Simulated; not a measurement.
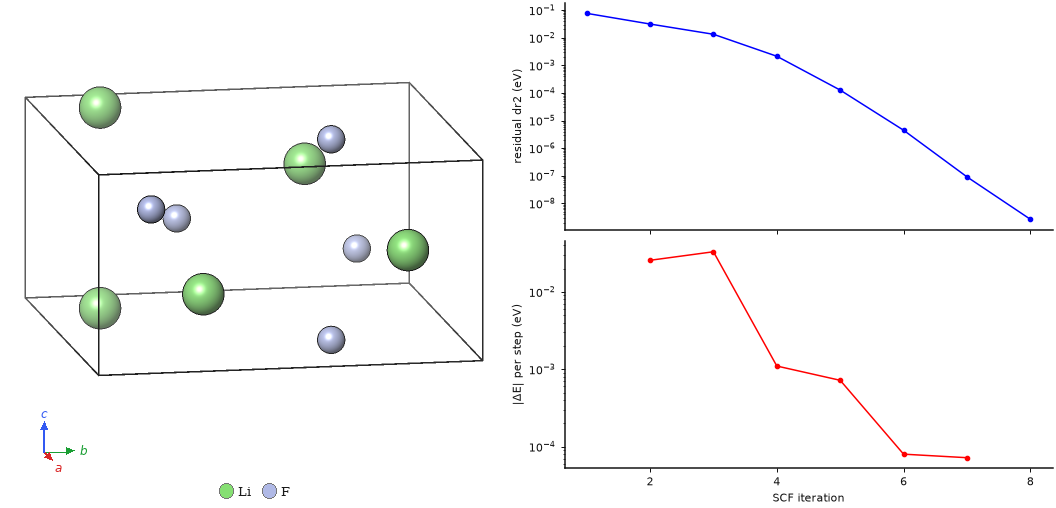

Beside the plot: the structure in its conventional cell.

The plot shows the SCF iterations of a calculation: density residual dr2, step-to-step change of the Harris–Foulkes energy. Energy differences below 3 × 10⁻⁶ eV aren't drawn. The starting density is a sum of atomic densities corrected by a trained network.

LiF (8 atoms in the cell), run with an electronic-structure code.

```
crystal:
  lattice:
    - [10.17382519, 0.0, 0.0]
    - [0.0, 10.17382519, 0.0]
    - [0.0, 0.0, 5.33150837]
  atoms:
    - { symbol: Li, position: [0.6632934225, 0.3367065775, 0.25] }
    - { symbol: Li, position: [0.3367065775, 0.6632934225, 0.75] }
    - { symbol: Li, position: [0.1632934225, 0.1632934225, 0.0] }
    - { symbol: Li, position: [0.8367065775, 0.8367065775, 0.5] }
    - { symbol: F, position: [0.8311704254, 0.1688295746, 0.75] }
    - { symbol: F, position: [0.1688295746, 0.8311704254, 0.25] }
    - { symbol: F, position: [0.3311704254, 0.3311704254, 0.5] }
    - { symbol: F, position: [0.6688295746, 0.6688295746, 0.0] }
basis:
  ecutwfc: 420
kpoints:
  mp_grid: { grid: [4, 4, 8] }
hamiltonian:
  xc: lda
scf:
  occupations: { method: gaussian, width: 0.02 }
  max_iter: 75
output:
  forces: true
  eigenvalues: true
  stress: true
```

Run as:
```bash
dft run input.yaml --threads 1 --pin off --max-ram 2560MiB --backend cpu --events-out ev --progress --plain --runs-dir out
```

Q: Was self-consistency reached?

A: The run converged; it took 8 iterations. The residual falls at every step. From the first spectrum the program read the system as an insulator and chose the Resta preconditioner.

Q: Read the residual at the first and at the last step drawn.

A: It starts near 0.08 and ends near 3 × 10⁻⁹ eV.

Q: Is anything amiss with this input?

A: The input holds a fault (a lattice typed in bohr). The SCF closed all the same, which doesn't make the results meaningful for the real system.

Time and hardware: the run behind this (8 atoms in its input) needed 71 s on one thread of Intel Xeon at 2.5 GHz (Skylake/Cascade Lake), with a peak memory of 0.68 GiB. The host was shared, so the time is rough. The program was a development build.
